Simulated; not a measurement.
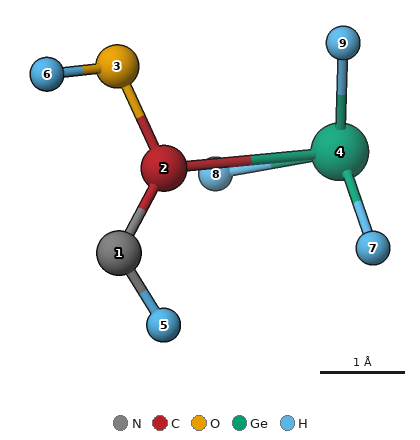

Figure 1. The input geometry (ball-and-stick view, seen at a tilt; atoms are numbered from 1 in the order of the input). Sticks mark near contacts. Bond lengths as drawn: C–Ge 2.32 Å, C–N 1.26 Å, C–O 1.34 Å, Ge–H 1.54 to 1.58 Å, H–N 1.02 Å and H–O 0.98 Å.

**CH5GeNO: molecular dynamics (part 1 of 4)**

CH5GeNO, computed with RKS r2SCAN/def2-SVP.

It belongs to a series of runs on one base structure; here: dynamics from the highest image of the converged band. Figures and captions count atoms from 1; the log counts them from 0 in places.

### Input file
```yaml
crystal:
  periodic: [false, false, false]
  atoms:
    - { symbol: "N", position_ang: [0.676376, 0.878641, -1.192342] }
    - { symbol: C, position_ang: [0.498979, 0.219982, -0.130633] }
    - { symbol: O, position_ang: [1.324825, 0.294626, 0.918573] }
    - { symbol: Ge, position_ang: [-1.291335, -1.135901, 0.46863] }
    - { symbol: H, position_ang: [-0.019148, 0.681918, -1.911801] }
    - { symbol: H, position_ang: [2.021182, 0.934199, 0.672975] }
    - { symbol: H, position_ang: [-2.109844, -0.226362, -0.473896] }
    - { symbol: H, position_ang: [0.138246, -1.310606, -0.171771] }
    - { symbol: H, position_ang: [-1.150684, -0.382696, 1.803165] }
basis:
  gaussian: { orbitals: def2-SVP }
hamiltonian:
  xc: r2scan
md:
  timestep: 0.5
  n_steps: 200
  ensemble: nve
  temperature: 300.0
  initial_velocities: maxwell_boltzmann
  seed: 8367
```

Run as:
```bash
dft run input.yaml --threads 2 --pin off --max-ram 3072MiB --backend cpu --events-out ev --progress --plain --runs-dir out
```

### Log
```
Engine: dft, aarch64-unknown-linux-gnu
Functional definition: r2SCAN
  parameter k0 = 0.174
  parameter k1 = 0.065
  parameter a1 = 4.9479
  exchange = r2scan_x(k0 = k0, k1 = k1, a1 = a1)
  correlation = r2scan_c
1114 factors; their error is unknown
mean field evaluation 1: about -61150.5046 eV, gradient 5.9e1 eV
mean field evaluation 2: about -61099.9105 eV, gradient 1.3e2 eV
mean field evaluation 4: about -61157.0683 eV, gradient 1.7e1 eV
mean field evaluation 8: about -61157.6940 eV, gradient 2.4e-1 eV
mean field evaluation 16: about -61157.6314 eV, gradient 4.7e-4 eV
mean field -61157.63141587 eV, -2247.5015004016 hartree, gradient 2.1e-5 eV, S^2 0.000000; 0 other end points of the search recorded, 0 dependent functions left out
the calculation of the forces begins
reference -61157.63142498 eV, -2247.5015007364 hartree; 29, 29 occupied and 70, 70 virtual orbitals, 1114 factors
md step     0: t =     0.00 fs  T =   300.0 K  F+E_penalty+E_count = -61157.63141587 eV  E_kin = 0.271446 eV  conserved = -61157.35996987 eV  (29 SCF iters)
these checks for a lower state are left out or cut short: starts, cluster_reference, orbital_swaps, neighbouring_geometries, increment
1114 factors; their error is unknown
mean field -61157.62706734 eV, -2247.5013405962 hartree, gradient 1.0e-5 eV, S^2 0.000000; 0 other end points of the search recorded, 0 dependent functions left out
the calculation of the forces begins
reference -61157.62707642 eV, -2247.5013409298 hartree; 29, 29 occupied and 70, 70 virtual orbitals, 1114 factors
md step     1: t =     0.50 fs  T =   295.3 K  F+E_penalty+E_count = -61157.62706734 eV  E_kin = 0.267172 eV  conserved = -61157.35989502 eV  (34 SCF iters)
[... from here on the SCF iterations and repeated set-up lines of each step are left out, up to the last step ...]
md step     2: t =     1.00 fs  T =   282.8 K  F+E_penalty+E_count = -61157.61554218 eV  E_kin = 0.255890 eV  conserved = -61157.35965262 eV  (35 SCF iters)
md step     3: t =     1.50 fs  T =   266.7 K  F+E_penalty+E_count = -61157.60064783 eV  E_kin = 0.241297 eV  conserved = -61157.35935066 eV  (34 SCF iters)
md step     4: t =     2.00 fs  T =   251.9 K  F+E_penalty+E_count = -61157.58705423 eV  E_kin = 0.227907 eV  conserved = -61157.35914718 eV  (33 SCF iters)
md step     5: t =     2.50 fs  T =   241.8 K  F+E_penalty+E_count = -61157.57789992 eV  E_kin = 0.218752 eV  conserved = -61157.35914821 eV  (34 SCF iters)
md step     6: t =     3.00 fs  T =   236.4 K  F+E_penalty+E_count = -61157.57320331 eV  E_kin = 0.213873 eV  conserved = -61157.35933025 eV  (34 SCF iters)
md step     7: t =     3.50 fs  T =   232.8 K  F+E_penalty+E_count = -61157.57020690 eV  E_kin = 0.210646 eV  conserved = -61157.35956081 eV  (34 SCF iters)
md step     8: t =     4.00 fs  T =   227.3 K  F+E_penalty+E_count = -61157.56535034 eV  E_kin = 0.205652 eV  conserved = -61157.35969825 eV  (34 SCF iters)
md step     9: t =     4.50 fs  T =   217.5 K  F+E_penalty+E_count = -61157.55643460 eV  E_kin = 0.196759 eV  conserved = -61157.35967522 eV  (34 SCF iters)
md step    10: t =     5.00 fs  T =   203.6 K  F+E_penalty+E_count = -61157.54370717 eV  E_kin = 0.184193 eV  conserved = -61157.35951460 eV  (34 SCF iters)
md step    11: t =     5.50 fs  T =   188.2 K  F+E_penalty+E_count = -61157.52957821 eV  E_kin = 0.170286 eV  conserved = -61157.35929238 eV  (34 SCF iters)
md step    12: t =     6.00 fs  T =   175.0 K  F+E_penalty+E_count = -61157.51747605 eV  E_kin = 0.158383 eV  conserved = -61157.35909273 eV  (33 SCF iters)
md step    13: t =     6.50 fs  T =   167.5 K  F+E_penalty+E_count = -61157.51052579 eV  E_kin = 0.151546 eV  conserved = -61157.35897929 eV  (33 SCF iters)
md step    14: t =     7.00 fs  T =   167.5 K  F+E_penalty+E_count = -61157.51052159 eV  E_kin = 0.151537 eV  conserved = -61157.35898415 eV  (34 SCF iters)
md step    15: t =     7.50 fs  T =   174.9 K  F+E_penalty+E_count = -61157.51740174 eV  E_kin = 0.158296 eV  conserved = -61157.35910575 eV  (32 SCF iters)
md step    16: t =     8.00 fs  T =   187.9 K  F+E_penalty+E_count = -61157.52928310 eV  E_kin = 0.169976 eV  conserved = -61157.35930675 eV  (32 SCF iters)
md step    17: t =     8.50 fs  T =   202.8 K  F+E_penalty+E_count = -61157.54306162 eV  E_kin = 0.183541 eV  conserved = -61157.35952024 eV  (30 SCF iters)
md step    18: t =     9.00 fs  T =   216.4 K  F+E_penalty+E_count = -61157.55549880 eV  E_kin = 0.195838 eV  conserved = -61157.35966049 eV  (32 SCF iters)
md step    19: t =     9.50 fs  T =   226.5 K  F+E_penalty+E_count = -61157.56456195 eV  E_kin = 0.204905 eV  conserved = -61157.35965659 eV  (31 SCF iters)
md step    20: t =    10.00 fs  T =   233.2 K  F+E_penalty+E_count = -61157.57049014 eV  E_kin = 0.210991 eV  conserved = -61157.35949883 eV  (32 SCF iters)
md step    21: t =    10.50 fs  T =   239.4 K  F+E_penalty+E_count = -61157.57587844 eV  E_kin = 0.216607 eV  conserved = -61157.35927187 eV  (32 SCF iters)
md step    22: t =    11.00 fs  T =   248.9 K  F+E_penalty+E_count = -61157.58433762 eV  E_kin = 0.225209 eV  conserved = -61157.35912893 eV  (31 SCF iters)
md step    23: t =    11.50 fs  T =   264.1 K  F+E_penalty+E_count = -61157.59817874 eV  E_kin = 0.238981 eV  conserved = -61157.35919800 eV  (32 SCF iters)
md step    24: t =    12.00 fs  T =   284.1 K  F+E_penalty+E_count = -61157.61652003 eV  E_kin = 0.257033 eV  conserved = -61157.35948743 eV  (33 SCF iters)
md step    25: t =    12.50 fs  T =   304.3 K  F+E_penalty+E_count = -61157.63518170 eV  E_kin = 0.275304 eV  conserved = -61157.35987797 eV  (33 SCF iters)
md step    26: t =    13.00 fs  T =   318.6 K  F+E_penalty+E_count = -61157.64849164 eV  E_kin = 0.288289 eV  conserved = -61157.36020290 eV  (33 SCF iters)
md step    27: t =    13.50 fs  T =   322.2 K  F+E_penalty+E_count = -61157.65182998 eV  E_kin = 0.291490 eV  conserved = -61157.36033953 eV  (32 SCF iters)
md step    28: t =    14.00 fs  T =   313.1 K  F+E_penalty+E_count = -61157.64354186 eV  E_kin = 0.283296 eV  conserved = -61157.36024554 eV  (32 SCF iters)
md step    29: t =    14.50 fs  T =   293.6 K  F+E_penalty+E_count = -61157.62560311 eV  E_kin = 0.265655 eV  conserved = -61157.35994856 eV  (32 SCF iters)
md step    30: t =    15.00 fs  T =   269.3 K  F+E_penalty+E_count = -61157.60315280 eV  E_kin = 0.243627 eV  conserved = -61157.35952552 eV  (32 SCF iters)
md step    31: t =    15.50 fs  T =   247.7 K  F+E_penalty+E_count = -61157.58320123 eV  E_kin = 0.224108 eV  conserved = -61157.35909368 eV  (32 SCF iters)
md step    32: t =    16.00 fs  T =   236.4 K  F+E_penalty+E_count = -61157.57271709 eV  E_kin = 0.213921 eV  conserved = -61157.35879630 eV  (32 SCF iters)
md step    33: t =    16.50 fs  T =   240.5 K  F+E_penalty+E_count = -61157.57639058 eV  E_kin = 0.217631 eV  conserved = -61157.35875916 eV  (32 SCF iters)
md step    34: t =    17.00 fs  T =   260.5 K  F+E_penalty+E_count = -61157.59476033 eV  E_kin = 0.235737 eV  conserved = -61157.35902328 eV  (32 SCF iters)
md step    35: t =    17.50 fs  T =   292.0 K  F+E_penalty+E_count = -61157.62367653 eV  E_kin = 0.264176 eV  conserved = -61157.35950060 eV  (32 SCF iters)
md step    36: t =    18.00 fs  T =   326.8 K  F+E_penalty+E_count = -61157.65570484 eV  E_kin = 0.295707 eV  conserved = -61157.35999817 eV  (30 SCF iters)
md step    37: t =    18.50 fs  T =   356.7 K  F+E_penalty+E_count = -61157.68306821 eV  E_kin = 0.322757 eV  conserved = -61157.36031117 eV  (32 SCF iters)
md step    38: t =    19.00 fs  T =   376.2 K  F+E_penalty+E_count = -61157.70073911 eV  E_kin = 0.340407 eV  conserved = -61157.36033184 eV  (32 SCF iters)
md step    39: t =    19.50 fs  T =   384.6 K  F+E_penalty+E_count = -61157.70806094 eV  E_kin = 0.347952 eV  conserved = -61157.36010930 eV  (32 SCF iters)
md step    40: t =    20.00 fs  T =   384.8 K  F+E_penalty+E_count = -61157.70802657 eV  E_kin = 0.348212 eV  conserved = -61157.35981472 eV  (32 SCF iters)
md step    41: t =    20.50 fs  T =   381.4 K  F+E_penalty+E_count = -61157.70475335 eV  E_kin = 0.345130 eV  conserved = -61157.35962379 eV  (32 SCF iters)
md step    42: t =    21.00 fs  T =   377.2 K  F+E_penalty+E_count = -61157.70088049 eV  E_kin = 0.341277 eV  conserved = -61157.35960317 eV  (32 SCF iters)
md step    43: t =    21.50 fs  T =   372.3 K  F+E_penalty+E_count = -61157.69656092 eV  E_kin = 0.336873 eV  conserved = -61157.35968836 eV  (32 SCF iters)
md step    44: t =    22.00 fs  T =   365.4 K  F+E_penalty+E_count = -61157.69039426 eV  E_kin = 0.330637 eV  conserved = -61157.35975691 eV  (32 SCF iters)
md step    45: t =    22.50 fs  T =   355.4 K  F+E_penalty+E_count = -61157.68125411 eV  E_kin = 0.321535 eV  conserved = -61157.35971948 eV  (33 SCF iters)
md step    46: t =    23.00 fs  T =   342.7 K  F+E_penalty+E_count = -61157.66966516 eV  E_kin = 0.310105 eV  conserved = -61157.35956051 eV  (32 SCF iters)
md step    47: t =    23.50 fs  T =   330.2 K  F+E_penalty+E_count = -61157.65807447 eV  E_kin = 0.298748 eV  conserved = -61157.35932638 eV  (32 SCF iters)
md step    48: t =    24.00 fs  T =   321.7 K  F+E_penalty+E_count = -61157.65015043 eV  E_kin = 0.291060 eV  conserved = -61157.35909049 eV  (32 SCF iters)
md step    49: t =    24.50 fs  T =   321.3 K  F+E_penalty+E_count = -61157.64961877 eV  E_kin = 0.290694 eV  conserved = -61157.35892429 eV  (32 SCF iters)
md step    50: t =    25.00 fs  T =   331.8 K  F+E_penalty+E_count = -61157.65911956 eV  E_kin = 0.300244 eV  conserved = -61157.35887604 eV  (32 SCF iters)
md step    51: t =    25.50 fs  T =   354.2 K  F+E_penalty+E_count = -61157.67941576 eV  E_kin = 0.320453 eV  conserved = -61157.35896303 eV  (31 SCF iters)
md step    52: t =    26.00 fs  T =   386.8 K  F+E_penalty+E_count = -61157.70911543 eV  E_kin = 0.349949 eV  conserved = -61157.35916682 eV  (31 SCF iters)
md step    53: t =    26.50 fs  T =   426.1 K  F+E_penalty+E_count = -61157.74498101 eV  E_kin = 0.385547 eV  conserved = -61157.35943417 eV  (31 SCF iters)
md step    54: t =    27.00 fs  T =   467.6 K  F+E_penalty+E_count = -61157.78280253 eV  E_kin = 0.423115 eV  conserved = -61157.35968746 eV  (31 SCF iters)
md step    55: t =    27.50 fs  T =   507.1 K  F+E_penalty+E_count = -61157.81864221 eV  E_kin = 0.458789 eV  conserved = -61157.35985317 eV  (30 SCF iters)
md step    56: t =    28.00 fs  T =   541.6 K  F+E_penalty+E_count = -61157.84998316 eV  E_kin = 0.490076 eV  conserved = -61157.35990691 eV  (31 SCF iters)
md step    57: t =    28.50 fs  T =   570.5 K  F+E_penalty+E_count = -61157.87610183 eV  E_kin = 0.516194 eV  conserved = -61157.35990764 eV  (31 SCF iters)
md step    58: t =    29.00 fs  T =   593.7 K  F+E_penalty+E_count = -61157.89720052 eV  E_kin = 0.537229 eV  conserved = -61157.35997162 eV  (31 SCF iters)
md step    59: t =    29.50 fs  T =   610.7 K  F+E_penalty+E_count = -61157.91272623 eV  E_kin = 0.552552 eV  conserved = -61157.36017428 eV  (32 SCF iters)
md step    60: t =    30.00 fs  T =   618.8 K  F+E_penalty+E_count = -61157.92032247 eV  E_kin = 0.559875 eV  conserved = -61157.36044779 eV  (32 SCF iters)
md step    61: t =    30.50 fs  T =   614.8 K  F+E_penalty+E_count = -61157.91686133 eV  E_kin = 0.556280 eV  conserved = -61157.36058151 eV  (32 SCF iters)
md step    62: t =    31.00 fs  T =   598.0 K  F+E_penalty+E_count = -61157.90147632 eV  E_kin = 0.541113 eV  conserved = -61157.36036334 eV  (32 SCF iters)
md step    63: t =    31.50 fs  T =   573.3 K  F+E_penalty+E_count = -61157.87850100 eV  E_kin = 0.518726 eV  conserved = -61157.35977486 eV  (32 SCF iters)
md step    64: t =    32.00 fs  T =   550.9 K  F+E_penalty+E_count = -61157.85754949 eV  E_kin = 0.498480 eV  conserved = -61157.35906952 eV  (32 SCF iters)
md step    65: t =    32.50 fs  T =   542.7 K  F+E_penalty+E_count = -61157.84965842 eV  E_kin = 0.491020 eV  conserved = -61157.35863795 eV  (32 SCF iters)
md step    66: t =    33.00 fs  T =   555.7 K  F+E_penalty+E_count = -61157.86153096 eV  E_kin = 0.502807 eV  conserved = -61157.35872352 eV  (32 SCF iters)
md step    67: t =    33.50 fs  T =   588.7 K  F+E_penalty+E_count = -61157.89194111 eV  E_kin = 0.532692 eV  conserved = -61157.35924873 eV  (32 SCF iters)
md step    68: t =    34.00 fs  T =   633.1 K  F+E_penalty+E_count = -61157.93277271 eV  E_kin = 0.572857 eV  conserved = -61157.35991574 eV  (32 SCF iters)
md step    69: t =    34.50 fs  T =   677.4 K  F+E_penalty+E_count = -61157.97334140 eV  E_kin = 0.612893 eV  conserved = -61157.36044845 eV  (32 SCF iters)
md step    70: t =    35.00 fs  T =   711.6 K  F+E_penalty+E_count = -61158.00461460 eV  E_kin = 0.643887 eV  conserved = -61157.36072769 eV  (32 SCF iters)
md step    71: t =    35.50 fs  T =   730.0 K  F+E_penalty+E_count = -61158.02126947 eV  E_kin = 0.660506 eV  conserved = -61157.36076360 eV  (32 SCF iters)
md step    72: t =    36.00 fs  T =   730.8 K  F+E_penalty+E_count = -61158.02182773 eV  E_kin = 0.661223 eV  conserved = -61157.36060485 eV  (32 SCF iters)
md step    73: t =    36.50 fs  T =   715.9 K  F+E_penalty+E_count = -61158.00807715 eV  E_kin = 0.647787 eV  conserved = -61157.36028991 eV  (32 SCF iters)
md step    74: t =    37.00 fs  T =   690.3 K  F+E_penalty+E_count = -61157.98448254 eV  E_kin = 0.624618 eV  conserved = -61157.35986428 eV  (30 SCF iters)
md step    75: t =    37.50 fs  T =   660.9 K  F+E_penalty+E_count = -61157.95740665 eV  E_kin = 0.597994 eV  conserved = -61157.35941231 eV  (32 SCF iters)
md step    76: t =    38.00 fs  T =   635.1 K  F+E_penalty+E_count = -61157.93373200 eV  E_kin = 0.574680 eV  conserved = -61157.35905174 eV  (32 SCF iters)
md step    77: t =    38.50 fs  T =   619.1 K  F+E_penalty+E_count = -61157.91902648 eV  E_kin = 0.560151 eV  conserved = -61157.35887576 eV  (32 SCF iters)
md step    78: t =    39.00 fs  T =   615.8 K  F+E_penalty+E_count = -61157.91610496 eV  E_kin = 0.557210 eV  conserved = -61157.35889538 eV  (32 SCF iters)
md step    79: t =    39.50 fs  T =   625.3 K  F+E_penalty+E_count = -61157.92480136 eV  E_kin = 0.565754 eV  conserved = -61157.35904719 eV  (32 SCF iters)
md step    80: t =    40.00 fs  T =   645.0 K  F+E_penalty+E_count = -61157.94287702 eV  E_kin = 0.583627 eV  conserved = -61157.35925048 eV  (32 SCF iters)
md step    81: t =    40.50 fs  T =   671.7 K  F+E_penalty+E_count = -61157.96723850 eV  E_kin = 0.607779 eV  conserved = -61157.35945936 eV  (32 SCF iters)
md step    82: t =    41.00 fs  T =   701.8 K  F+E_penalty+E_count = -61157.99468958 eV  E_kin = 0.635016 eV  conserved = -61157.35967391 eV  (32 SCF iters)
md step    83: t =    41.50 fs  T =   731.7 K  F+E_penalty+E_count = -61158.02201755 eV  E_kin = 0.662098 eV  conserved = -61157.35991950 eV  (32 SCF iters)
md step    84: t =    42.00 fs  T =   757.6 K  F+E_penalty+E_count = -61158.04569226 eV  E_kin = 0.685477 eV  conserved = -61157.36021536 eV  (32 SCF iters)
md step    85: t =    42.50 fs  T =   774.9 K  F+E_penalty+E_count = -61158.06166253 eV  E_kin = 0.701125 eV  conserved = -61157.36053796 eV  (32 SCF iters)
md step    86: t =    43.00 fs  T =   779.2 K  F+E_penalty+E_count = -61158.06579536 eV  E_kin = 0.705006 eV  conserved = -61157.36078926 eV  (32 SCF iters)
md step    87: t =    43.50 fs  T =   767.7 K  F+E_penalty+E_count = -61158.05538871 eV  E_kin = 0.694588 eV  conserved = -61157.36080030 eV  (32 SCF iters)
md step    88: t =    44.00 fs  T =   741.8 K  F+E_penalty+E_count = -61158.03161309 eV  E_kin = 0.671196 eV  conserved = -61157.36041726 eV  (32 SCF iters)
md step    89: t =    44.50 fs  T =   709.4 K  F+E_penalty+E_count = -61158.00153192 eV  E_kin = 0.641866 eV  conserved = -61157.35966600 eV  (32 SCF iters)
md step    90: t =    45.00 fs  T =   683.5 K  F+E_penalty+E_count = -61157.97734212 eV  E_kin = 0.618476 eV  conserved = -61157.35886614 eV  (31 SCF iters)
md step    91: t =    45.50 fs  T =   677.4 K  F+E_penalty+E_count = -61157.97142547 eV  E_kin = 0.612936 eV  conserved = -61157.35848995 eV  (32 SCF iters)
md step    92: t =    46.00 fs  T =   697.0 K  F+E_penalty+E_count = -61157.98944884 eV  E_kin = 0.630663 eV  conserved = -61157.35878626 eV  (31 SCF iters)
md step    93: t =    46.50 fs  T =   737.4 K  F+E_penalty+E_count = -61158.02678799 eV  E_kin = 0.667224 eV  conserved = -61157.35956428 eV  (31 SCF iters)
md step    94: t =    47.00 fs  T =   785.6 K  F+E_penalty+E_count = -61158.07125145 eV  E_kin = 0.710859 eV  conserved = -61157.36039224 eV  (32 SCF iters)
md step    95: t =    47.50 fs  T =   827.2 K  F+E_penalty+E_count = -61158.10942220 eV  E_kin = 0.748481 eV  conserved = -61157.36094142 eV  (32 SCF iters)
md step    96: t =    48.00 fs  T =   851.8 K  F+E_penalty+E_count = -61158.13179220 eV  E_kin = 0.770681 eV  conserved = -61157.36111085 eV  (32 SCF iters)
md step    97: t =    48.50 fs  T =   855.1 K  F+E_penalty+E_count = -61158.13465552 eV  E_kin = 0.773706 eV  conserved = -61157.36094969 eV  (32 SCF iters)
md step    98: t =    49.00 fs  T =   838.9 K  F+E_penalty+E_count = -61158.11961859 eV  E_kin = 0.759051 eV  conserved = -61157.36056782 eV  (32 SCF iters)
md step    99: t =    49.50 fs  T =   809.0 K  F+E_penalty+E_count = -61158.09204325 eV  E_kin = 0.731961 eV  conserved = -61157.36008208 eV  (32 SCF iters)
md step   100: t =    50.00 fs  T =   773.2 K  F+E_penalty+E_count = -61158.05923243 eV  E_kin = 0.699638 eV  conserved = -61157.35959453 eV  (32 SCF iters)
md step   101: t =    50.50 fs  T =   740.0 K  F+E_penalty+E_count = -61158.02878480 eV  E_kin = 0.669609 eV  conserved = -61157.35917558 eV  (31 SCF iters)
md step   102: t =    51.00 fs  T =   716.7 K  F+E_penalty+E_count = -61158.00738319 eV  E_kin = 0.648515 eV  conserved = -61157.35886827 eV  (32 SCF iters)
md step   103: t =    51.50 fs  T =   708.8 K  F+E_penalty+E_count = -61157.99999650 eV  E_kin = 0.641292 eV  conserved = -61157.35870456 eV  (32 SCF iters)
md step   104: t =    52.00 fs  T =   719.0 K  F+E_penalty+E_count = -61158.00929097 eV  E_kin = 0.650575 eV  conserved = -61157.35871615 eV  (32 SCF iters)
md step   105: t =    52.50 fs  T =   747.3 K  F+E_penalty+E_count = -61158.03509941 eV  E_kin = 0.676166 eV  conserved = -61157.35893348 eV  (32 SCF iters)
md step   106: t =    53.00 fs  T =   789.8 K  F+E_penalty+E_count = -61158.07398654 eV  E_kin = 0.714618 eV  conserved = -61157.35936896 eV  (32 SCF iters)
```

Time and hardware: the r2SCAN/def2-SVP dynamics run behind this (9 atoms in its input) took 10 min of wall time on 2 threads of Arm Neoverse V1, with a peak memory of 0.15 GiB. The host was shared, so the time is rough. The program was a development build.
